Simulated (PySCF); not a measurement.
# Run report: C6H8O2Si, excited-state calculation

- system: C6H8O2Si
- method: TDDFT PBE0/def2-SVPD, vertical, gas phase, core orbitals frozen in the response (PySCF 2.14.0)

The run did not end well. The geometry comes from this level: GFN2-xTB.

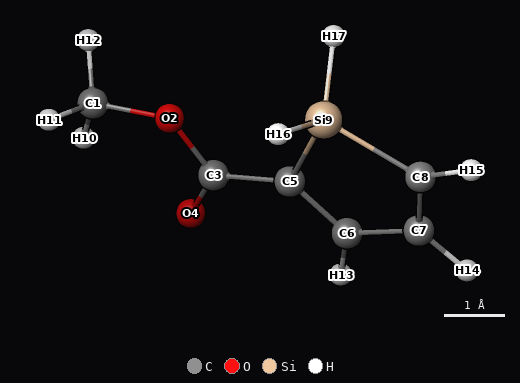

Figure 1. The structure as given in the input (ball-and-stick view, seen at a tilt; atoms are numbered from 1 in the order of the input). Bond lengths as drawn: C–C 1.34 to 1.45 Å, C–H 1.08 to 1.09 Å, C–O 1.21 to 1.42 Å, C–Si 1.89 Å and H–Si 1.46 Å.

## Input file
```
{"job": {"kind": "uv", "xc": "PBE0", "basis": "def2-SVPD", "nstates": 12, "ntriplets": 0, "tda": false, "scf": {"aux": "sto-3g", "diis": false, "max_cycle": 55}}, "charge": 0, "multiplicity": 1}
C      3.064973    -0.906126     0.396345
O      1.680980    -0.602971     0.456245
C      1.125722     0.018945    -0.609668
O      1.744439     0.326657    -1.600725
C     -0.289692     0.237029    -0.360247
C     -1.123508     0.843475    -1.228308
C     -2.501041     0.967392    -0.794781
C     -2.788044     0.464954     0.415429
Si    -1.227740    -0.274584     1.195126
H      3.453308    -0.663652    -0.595452
H      3.588323    -0.319394     1.152943
H      3.190064    -1.969528     0.600844
H     -0.805616     1.219258    -2.190003
H     -3.222988     1.445232    -1.442095
H     -3.782238     0.506876     0.828072
H     -0.801830     0.440638     2.395107
H     -1.312109    -1.722171     1.371257
```

The first line tells a small driver script what to run in PySCF; the rest is the geometry in Å.

Run on 1 CPU thread, shared host.

Run as:
```bash
OMP_NUM_THREADS=1 python <driver script> task.json out
```

## What the program printed
```
final grid: 144568 points
cycle   1  E = -678.0212110704  dE =  1.005e+00  |g| = 6.919e-01  |ddm| = 1.815e+01
cycle   2  E = -677.9101133892  dE =  1.111e-01  |g| = 1.067e+00  |ddm| = 7.260e+00
cycle   3  E = -677.6887214367  dE =  2.214e-01  |g| = 1.480e+00  |ddm| = 9.861e+00
cycle   4  E = -674.6055229371  dE =  3.083e+00  |g| = 3.005e+00  |ddm| = 9.490e+00
cycle   5  E = -643.7795215823  dE =  3.083e+01  |g| = 1.009e+01  |ddm| = 4.380e+01
cycle   6  E = -526.8258943595  dE =  1.170e+02  |g| = 1.454e+01  |ddm| = 1.481e+02
cycle   7  E = -197.2914360726  dE =  3.295e+02  |g| = 2.200e+01  |ddm| = 2.842e+02
cycle   8  E = -207.0155643669  dE = -9.724e+00  |g| = 2.091e+01  |ddm| = 8.826e+02
cycle   9  E = -150.2212282509  dE =  5.679e+01  |g| = 2.078e+01  |ddm| = 9.144e+02
cycle  10  E = -198.0515093187  dE = -4.783e+01  |g| = 2.111e+01  |ddm| = 9.983e+02
cycle  11  E = -150.7104074965  dE =  4.734e+01  |g| = 2.065e+01  |ddm| = 9.978e+02
cycle  12  E = -197.3815994231  dE = -4.667e+01  |g| = 2.116e+01  |ddm| = 9.975e+02
cycle  13  E = -150.7672818124  dE =  4.661e+01  |g| = 2.065e+01  |ddm| = 9.974e+02
cycle  14  E = -197.3263012341  dE = -4.656e+01  |g| = 2.116e+01  |ddm| = 9.974e+02
cycle  15  E = -150.7724087528  dE =  4.655e+01  |g| = 2.065e+01  |ddm| = 9.974e+02
cycle  16  E = -197.3216167782  dE = -4.655e+01  |g| = 2.116e+01  |ddm| = 9.974e+02
cycle  17  E = -150.7728528508  dE =  4.655e+01  |g| = 2.065e+01  |ddm| = 9.974e+02
cycle  18  E = -197.3212166146  dE = -4.655e+01  |g| = 2.116e+01  |ddm| = 9.974e+02
cycle  19  E = -150.7728909768  dE =  4.655e+01  |g| = 2.065e+01  |ddm| = 9.974e+02
cycle  20  E = -197.3211823610  dE = -4.655e+01  |g| = 2.116e+01  |ddm| = 9.974e+02
cycle  21  E = -150.7728942438  dE =  4.655e+01  |g| = 2.065e+01  |ddm| = 9.974e+02
cycle  22  E = -197.3211794276  dE = -4.655e+01  |g| = 2.116e+01  |ddm| = 9.974e+02
cycle  23  E = -150.7728945236  dE =  4.655e+01  |g| = 2.065e+01  |ddm| = 9.974e+02
cycle  24  E = -197.3211791764  dE = -4.655e+01  |g| = 2.116e+01  |ddm| = 9.974e+02
cycle  25  E = -150.7728945476  dE =  4.655e+01  |g| = 2.065e+01  |ddm| = 9.974e+02
cycle  26  E = -197.3211791549  dE = -4.655e+01  |g| = 2.116e+01  |ddm| = 9.974e+02
cycle  27  E = -150.7728945496  dE =  4.655e+01  |g| = 2.065e+01  |ddm| = 9.974e+02
cycle  28  E = -197.3211791531  dE = -4.655e+01  |g| = 2.116e+01  |ddm| = 9.974e+02
cycle  29  E = -150.7728945498  dE =  4.655e+01  |g| = 2.065e+01  |ddm| = 9.974e+02
cycle  30  E = -197.3211791529  dE = -4.655e+01  |g| = 2.116e+01  |ddm| = 9.974e+02
cycle  31  E = -150.7728945498  dE =  4.655e+01  |g| = 2.065e+01  |ddm| = 9.974e+02
cycle  32  E = -197.3211791529  dE = -4.655e+01  |g| = 2.116e+01  |ddm| = 9.974e+02
cycle  33  E = -150.7728945498  dE =  4.655e+01  |g| = 2.065e+01  |ddm| = 9.974e+02
cycle  34  E = -197.3211791529  dE = -4.655e+01  |g| = 2.116e+01  |ddm| = 9.974e+02
cycle  35  E = -150.7728945498  dE =  4.655e+01  |g| = 2.065e+01  |ddm| = 9.974e+02
cycle  36  E = -197.3211791529  dE = -4.655e+01  |g| = 2.116e+01  |ddm| = 9.974e+02
cycle  37  E = -150.7728945498  dE =  4.655e+01  |g| = 2.065e+01  |ddm| = 9.974e+02
cycle  38  E = -197.3211791529  dE = -4.655e+01  |g| = 2.116e+01  |ddm| = 9.974e+02
cycle  39  E = -150.7728945498  dE =  4.655e+01  |g| = 2.065e+01  |ddm| = 9.974e+02
cycle  40  E = -197.3211791529  dE = -4.655e+01  |g| = 2.116e+01  |ddm| = 9.974e+02
cycle  41  E = -150.7728945498  dE =  4.655e+01  |g| = 2.065e+01  |ddm| = 9.974e+02
cycle  42  E = -197.3211791529  dE = -4.655e+01  |g| = 2.116e+01  |ddm| = 9.974e+02
cycle  43  E = -150.7728945498  dE =  4.655e+01  |g| = 2.065e+01  |ddm| = 9.974e+02
cycle  44  E = -197.3211791529  dE = -4.655e+01  |g| = 2.116e+01  |ddm| = 9.974e+02
cycle  45  E = -150.7728945498  dE =  4.655e+01  |g| = 2.065e+01  |ddm| = 9.974e+02
cycle  46  E = -197.3211791529  dE = -4.655e+01  |g| = 2.116e+01  |ddm| = 9.974e+02
cycle  47  E = -150.7728945498  dE =  4.655e+01  |g| = 2.065e+01  |ddm| = 9.974e+02
cycle  48  E = -197.3211791529  dE = -4.655e+01  |g| = 2.116e+01  |ddm| = 9.974e+02
cycle  49  E = -150.7728945498  dE =  4.655e+01  |g| = 2.065e+01  |ddm| = 9.974e+02
cycle  50  E = -197.3211791529  dE = -4.655e+01  |g| = 2.116e+01  |ddm| = 9.974e+02
cycle  51  E = -150.7728945498  dE =  4.655e+01  |g| = 2.065e+01  |ddm| = 9.974e+02
cycle  52  E = -197.3211791529  dE = -4.655e+01  |g| = 2.116e+01  |ddm| = 9.974e+02
cycle  53  E = -150.7728945498  dE =  4.655e+01  |g| = 2.065e+01  |ddm| = 9.974e+02
cycle  54  E = -197.3211791529  dE = -4.655e+01  |g| = 2.116e+01  |ddm| = 9.974e+02
cycle  55  E = -150.7728945498  dE =  4.655e+01  |g| = 2.065e+01  |ddm| = 9.974e+02
SCF not converged, last energy = -150.7728945498
```

## Outcome

- outcome: not converged
- total energy: −150.772895 hartree
- HOMO: −158.74 eV
- LUMO: −156.49 eV
- dipole moment: 667.39 D
- wall time: 83 s
- peak memory: 0.51 GiB

## Diagnosis

Some settings of this run were drawn to be unusual or wrong. The run did not converge. At least one of its steps failed, so the values that rest on that step are not results.

Hardware used: one thread of Arm Neoverse V2. The machine was shared with other jobs.
